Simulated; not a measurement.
Geometry relaxation of BH₂OF

System: BH₂OF.
Method: RKS PBE0-D4/def2-SVP.

The input holds or restrains some coordinates. It belongs to a series of runs on one base structure; here: pulled along the bonds that form and break, towards end A.

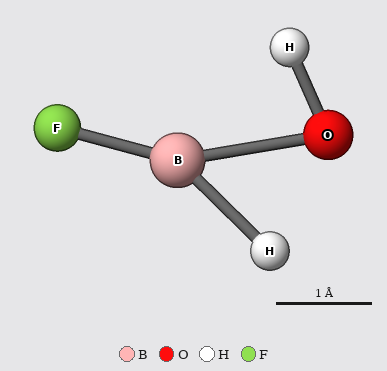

The input geometry (ball-and-stick view, seen on its broad side). Bond lengths as drawn: B–F 1.32 Å, B–H 1.39 Å, B–O 1.61 Å and H–O 1.01 Å.

Input file:
```yaml
crystal:
  periodic: [false, false, false]
  atoms:
    - { symbol: B, position_ang: [0.0, 0.0, 0.0] }
    - { symbol: O, position_ang: [0.9238, 0.0, 1.3186] }
    - { symbol: H, position_ang: [0.0143, -0.2814, 1.6557] }
    - { symbol: H, position_ang: [1.3899, 0.0, 0.0173] }
    - { symbol: F, position_ang: [-1.1431, 0.0, -0.66] }
basis:
  gaussian: { orbitals: def2-SVP }
hamiltonian:
  xc: pbe0
  dispersion: d4
relax:
  f_tol: 0.15
  max_steps: 25
  restrain:
    - { distance: [1, 3], at: 2.21, k: 30.0 }
    - { distance: [0, 1], at: 1.41, k: 30.0 }
    - { distance: [0, 3], at: 1.19, k: 30.0 }
```

Machine: 1 thread of Intel Xeon (Sapphire Rapids), 32 GiB of memory available, shared host.

Run as:
```bash
dft run input.yaml --threads 1 --pin off --max-ram 2048MiB --backend cpu --events-out ev --progress --plain --runs-dir out
```

Output:
```
The last accepted step is kept in [file] (removed where the run ends without a failure and the disk answers)
Engine: dft, x86_64-unknown-linux-gnu
Functional definition: PBE0
  parameter a = 0.25
  parameter kappa = 0.804
  parameter beta = 0.06672455060314922
  exchange = (1 - a)*pbe_x(kappa = kappa, mu = beta*pi^2/3) + a*exact_x
  correlation = pbe_c(beta = beta)
561 factors; integrals over basis functions are off by at most 3.7e-4 eV
mean field evaluation 1: about -5455.2974 eV, gradient 4.8e1 eV
mean field evaluation 2: about -5436.5119 eV, gradient 1.1e2 eV
mean field evaluation 4: about -5459.4131 eV, gradient 6.2e0 eV
mean field evaluation 8: about -5459.4712 eV, gradient 4.2e-2 eV
mean field -5459.47116661 eV, -200.6318648104 hartree, gradient 7.6e-5 eV, S^2 0.000000; 0 other end points of the search recorded, 0 dependent functions left out
the calculation of the forces begins
reference -5459.47118587 eV, -200.6318655181 hartree; 12, 12 occupied and 40, 40 virtual orbitals, 561 factors
relax step   1: F+E_penalty+E_count = -5459.50613804 eV  Δ(F+E_penalty+E_count) = +0.000e0 eV  max|allowed force component| = 8.054e0 eV/Å  E_restraint = 11.47747775 eV  max|allowed force component, restraints' pulls added| = 2.879e1 eV/Å  Δτ_max = 0.0000 Å  (24 SCF iters, accepted)
  distance O 1 - H 3 = 1.3823 Å
  distance B 0 - O 1 = 1.6100 Å
  distance B 0 - H 3 = 1.3900 Å
these checks for a lower state are left out or cut short: starts, cluster_reference, orbital_swaps, neighbouring_geometries, increment
561 factors; integrals over basis functions are off by at most 3.7e-4 eV
mean field evaluation 16: about -5462.0748 eV, gradient 7.1e-1 eV
mean field -5462.07798423 eV, -200.7276635911 hartree, gradient 5.9e-5 eV, S^2 0.000000; 0 other end points of the search recorded, 0 dependent functions left out
the calculation of the forces begins
reference -5462.07800369 eV, -200.7276643060 hartree; 12, 12 occupied and 40, 40 virtual orbitals, 561 factors
relax step   2: F+E_penalty+E_count = -5462.11185289 eV  Δ(F+E_penalty+E_count) = -2.606e0 eV  max|allowed force component| = 5.920e0 eV/Å  E_restraint = 4.50923042 eV  max|allowed force component, restraints' pulls added| = 1.741e1 eV/Å  Δτ_max = 0.1983 Å  (29 SCF iters, accepted)
  distance O 1 - H 3 = 1.7031 Å
  distance B 0 - O 1 = 1.5853 Å
  distance B 0 - H 3 = 1.3035 Å
these checks for a lower state are left out or cut short: starts, cluster_reference, orbital_swaps, neighbouring_geometries, increment
561 factors; integrals over basis functions are off by at most 3.2e-4 eV
mean field -5463.86412675 eV, -200.7933031179 hartree, gradient 8.3e-6 eV, S^2 0.000000; 0 other end points of the search recorded, 0 dependent functions left out
the calculation of the forces begins
reference -5463.86414531 eV, -200.7933038000 hartree; 12, 12 occupied and 40, 40 virtual orbitals, 561 factors
relax step   3: F+E_penalty+E_count = -5463.89753286 eV  Δ(F+E_penalty+E_count) = -1.786e0 eV  max|allowed force component| = 4.955e0 eV/Å  E_restraint = 1.10266253 eV  max|allowed force component, restraints' pulls added| = 7.754e0 eV/Å  Δτ_max = 0.1970 Å  (27 SCF iters, accepted)
  distance O 1 - H 3 = 1.9682 Å
  distance B 0 - O 1 = 1.5075 Å
  distance B 0 - H 3 = 1.2645 Å
these checks for a lower state are left out or cut short: starts, cluster_reference, orbital_swaps, neighbouring_geometries, increment
561 factors; integrals over basis functions are off by at most 3.0e-4 eV
mean field evaluation 32: about -5465.3793 eV, gradient 7.7e-4 eV
mean field -5465.37932294 eV, -200.8489855511 hartree, gradient 2.5e-5 eV, S^2 0.000000; 0 other end points of the search recorded, 0 dependent functions left out
the calculation of the forces begins
reference -5465.37934108 eV, -200.8489862176 hartree; 12, 12 occupied and 40, 40 virtual orbitals, 561 factors
relax step   4: F+E_penalty+E_count = -5465.41289749 eV  Δ(F+E_penalty+E_count) = -1.515e0 eV  max|allowed force component| = 2.196e0 eV/Å  E_restraint = 0.09123754 eV  max|allowed force component, restraints' pulls added| = 2.620e0 eV/Å  Δτ_max = 0.1949 Å  (26 SCF iters, accepted)
  distance O 1 - H 3 = 2.1570 Å
  distance B 0 - O 1 = 1.3933 Å
  distance B 0 - H 3 = 1.2447 Å
these checks for a lower state are left out or cut short: starts, cluster_reference, orbital_swaps, neighbouring_geometries, increment
561 factors; integrals over basis functions are off by at most 3.4e-4 eV
mean field -5465.59223694 eV, -200.8568099961 hartree, gradient 4.0e-5 eV, S^2 0.000000; 0 other end points of the search recorded, 0 dependent functions left out
the calculation of the forces begins
reference -5465.59225508 eV, -200.8568106628 hartree; 12, 12 occupied and 40, 40 virtual orbitals, 561 factors
relax step   5: F+E_penalty+E_count = -5465.62583032 eV  Δ(F+E_penalty+E_count) = -2.129e-1 eV  max|allowed force component| = 2.633e0 eV/Å  E_restraint = 0.04604222 eV  max|allowed force component, restraints' pulls added| = 2.267e0 eV/Å  Δτ_max = 0.1846 Å  (28 SCF iters, accepted)
  distance O 1 - H 3 = 2.2269 Å
  distance B 0 - O 1 = 1.3705 Å
  distance B 0 - H 3 = 1.2250 Å
these checks for a lower state are left out or cut short: starts, cluster_reference, orbital_swaps, neighbouring_geometries, increment
561 factors; integrals over basis functions are off by at most 3.2e-4 eV
mean field -5465.64888450 eV, -200.8588917555 hartree, gradient 1.3e-5 eV, S^2 0.000000; 0 other end points of the search recorded, 0 dependent functions left out
the calculation of the forces begins
reference -5465.64890246 eV, -200.8588924157 hartree; 12, 12 occupied and 40, 40 virtual orbitals, 561 factors
relax step   6: F+E_penalty+E_count = -5465.68231615 eV  Δ(F+E_penalty+E_count) = -5.649e-2 eV  max|allowed force component| = 1.270e0 eV/Å  E_restraint = 0.02364313 eV  max|allowed force component, restraints' pulls added| = 8.962e-1 eV/Å  Δτ_max = 0.0697 Å  (26 SCF iters, accepted)
  distance O 1 - H 3 = 2.2156 Å
  distance B 0 - O 1 = 1.3715 Å
  distance B 0 - H 3 = 1.1979 Å
these checks for a lower state are left out or cut short: starts, cluster_reference, orbital_swaps, neighbouring_geometries, increment
561 factors; integrals over basis functions are off by at most 3.3e-4 eV
mean field -5465.68369776 eV, -200.8601711194 hartree, gradient 8.9e-5 eV, S^2 0.000000; 0 other end points of the search recorded, 0 dependent functions left out
the calculation of the forces begins
reference -5465.68371579 eV, -200.8601717817 hartree; 12, 12 occupied and 40, 40 virtual orbitals, 561 factors
relax step   7: F+E_penalty+E_count = -5465.71710895 eV  Δ(F+E_penalty+E_count) = -3.479e-2 eV  max|allowed force component| = 1.283e0 eV/Å  E_restraint = 0.02565340 eV  max|allowed force component, restraints' pulls added| = 5.841e-2 eV/Å  Δτ_max = 0.0457 Å  (22 SCF iters, accepted)
  distance O 1 - H 3 = 2.2126 Å
  distance B 0 - O 1 = 1.3689 Å
  distance B 0 - H 3 = 1.1943 Å
561 factors; integrals over basis functions are off by at most 3.3e-4 eV
mean field evaluation 64: about -5465.6837 eV, gradient 1.6e-4 eV
```

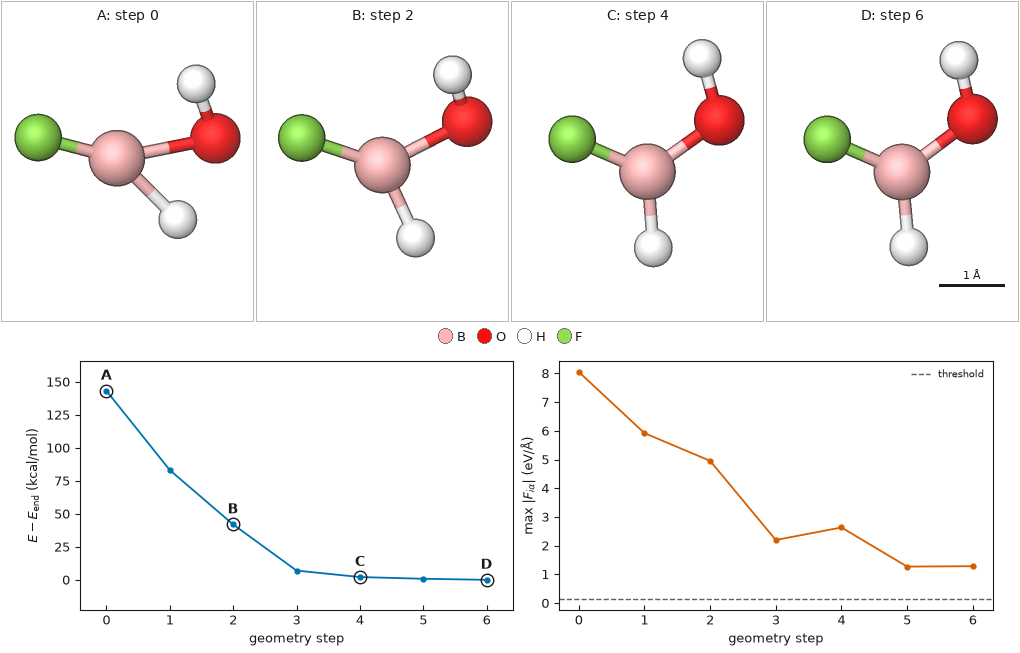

Frames of the restrained relaxation (ball-and-stick view, seen at a tilt) above the curves, on which the letters mark them (the first geometry is step 0 here and step 1 in the log).

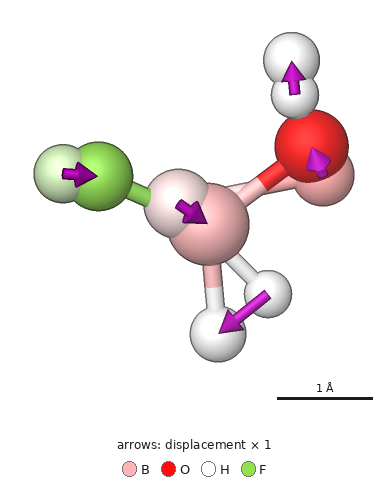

Start (faint) and end (solid) with the displacements as pink arrows, at true length (ball-and-stick view, seen at a tilt). The two geometries are laid on each other by the best rigid fit. Over 6 geometry steps the energy falls by 143.2 kcal/mol. The largest force component goes from 8.1 to 1.3 eV/Å. H4 moves most after the best rigid fit: 0.67 Å. Largest moves by element: H 0.67 Å, B 0.39 Å, O 0.38 Å, F 0.38 Å. Among the contacts that change: B1–O2 1.610 → 1.369 Å, B1–H4 1.390 → 1.194 Å, O2–H3 1.010 → 0.966 Å, B1–F5 1.320 → 1.329 Å. Among the angles that change: O2–B1–H4 54.3° → 119.2°, O2–B1–F5 155.0° → 119.5°, B1–O2–H3 75.9° → 111.4°. (Atoms are counted from 1 in the order of the input.)

```
mean field -5465.68369776 eV, -200.8601711194 hartree, gradient 8.9e-5 eV, S^2 0.000000; 1 other end points of the search recorded, 0 dependent functions left out
the calculation of the forces begins
reference -5465.68371579 eV, -200.8601717817 hartree; 12, 12 occupied and 40, 40 virtual orbitals, 561 factors
Total energy: -5465.71712698 eV, -200.8613996203 hartree
Atom 0 at     0.384991    -0.013544     0.072773 Å, force     0.029551    -0.114213     1.283168 eV/Å
Atom 1 at     0.578239    -0.120256     1.423803 Å, force    -0.190995     0.086521    -1.084848 eV/Å
Atom 2 at    -0.260624    -0.208243     1.894065 Å, force     0.015167    -0.003060     0.029931 eV/Å
Atom 3 at     1.333103     0.102869    -0.644019 Å, force     0.115774     0.022591    -0.174635 eV/Å
Atom 4 at    -0.850809    -0.042225    -0.415021 Å, force     0.030503     0.008161    -0.053616 eV/Å
Dipole moment:    -0.153026    -0.023715     0.177910 e Å
```

Trajectory as extended XYZ (Å, eV, eV/Å), 7 frames, from step=1 to step=7:
```
5
Properties=species:S:1:pos:R:3:forces:R:3 step=1 energy=-5459.50614
B     0.0000    0.0000    0.0000    8.0538   0.8184  -2.0701
O     0.9238    0.0000    1.3186   -7.4924  -0.3443   2.5891
H     0.0143   -0.2814    1.6557    1.2970  -0.1883   2.4035
H     1.3899    0.0000    0.0173   -1.8464  -0.1464  -5.3387
F    -1.1431    0.0000   -0.6600   -0.0120  -0.1393   2.4162
5
Properties=species:S:1:pos:R:3:forces:R:3 step=2 energy=-5462.11185
B     0.1038    0.0096    0.0039    5.9196   0.6301   0.8258
O     0.8152    0.0121    1.4207   -4.2533   0.2127  -2.6343
H    -0.0237   -0.2997    1.7024   -1.6097  -0.7912   3.1963
H     1.3940   -0.0015   -0.1809   -1.9517   0.0691  -3.5889
F    -1.1044   -0.0019   -0.6145    1.8951  -0.1207   2.2010
5
Properties=species:S:1:pos:R:3:forces:R:3 step=3 energy=-5463.89753
B     0.2036    0.0172    0.0458    3.4827   0.4095   1.3329
O     0.7080    0.0235    1.4664   -1.2337   0.7531  -4.9550
H    -0.0810   -0.3190    1.7647   -3.1818  -1.2568   3.1757
H     1.3949    0.0007   -0.3779   -1.7001   0.1701  -1.7069
F    -1.0405   -0.0038   -0.5674    2.6328  -0.0758   2.1532
5
Properties=species:S:1:pos:R:3:forces:R:3 step=4 energy=-5465.41290
B     0.3168    0.0192    0.0811    1.3257   0.1540   0.4522
O     0.6073    0.0226    1.4438   -1.3624  -0.4579  -2.1960
H    -0.1885   -0.3314    1.8491   -0.3532   0.2037   0.8538
H     1.3770    0.0185   -0.5712   -1.1041   0.1894  -0.1776
F    -0.9276   -0.0103   -0.4712    1.4941  -0.0892   1.0675
5
Properties=species:S:1:pos:R:3:forces:R:3 step=5 energy=-5465.62583
B     0.3802   -0.0375    0.0788    0.8709   0.2965   0.7190
O     0.6106   -0.1377    1.4260   -2.6328  -0.0735  -0.1218
H    -0.2948   -0.1887    1.8984    2.1532   0.0570  -0.9394
H     1.3435    0.1243   -0.6604   -0.4300  -0.1919   0.2213
F    -0.8547   -0.0417   -0.4112    0.0387  -0.0880   0.1209
5
Properties=species:S:1:pos:R:3:forces:R:3 step=6 energy=-5465.68232
B     0.3832    0.0320    0.0750    0.0807  -1.0635   1.2696
O     0.5777   -0.1516    1.4202   -0.1689   0.5435  -1.0889
H    -0.2627   -0.1943    1.8942    0.0188  -0.0933   0.0136
H     1.3375    0.0958   -0.6463    0.0276   0.2812  -0.1154
F    -0.8508   -0.0634   -0.4115    0.0418   0.3320  -0.0789
5
Properties=species:S:1:pos:R:3:forces:R:3 step=7 energy=-5465.71711
B     0.3850   -0.0135    0.0728    0.0296  -0.1142   1.2832
O     0.5782   -0.1203    1.4238   -0.1910   0.0865  -1.0848
H    -0.2606   -0.2082    1.8941    0.0152  -0.0031   0.0299
H     1.3331    0.1029   -0.6440    0.1158   0.0226  -0.1746
F    -0.8508   -0.0422   -0.4150    0.0305   0.0082  -0.0536
```

Summary:

```csv
quantity,value
outcome,converged under the restraints of the input
total energy,−5465.7171 eV
mean-field energy,−5465.6837 eV
"largest force (length of the vector) at the end, held atoms and coordinates included",1.289 eV/Å
wall time,7.2 s
peak memory,0.14 GiB
```
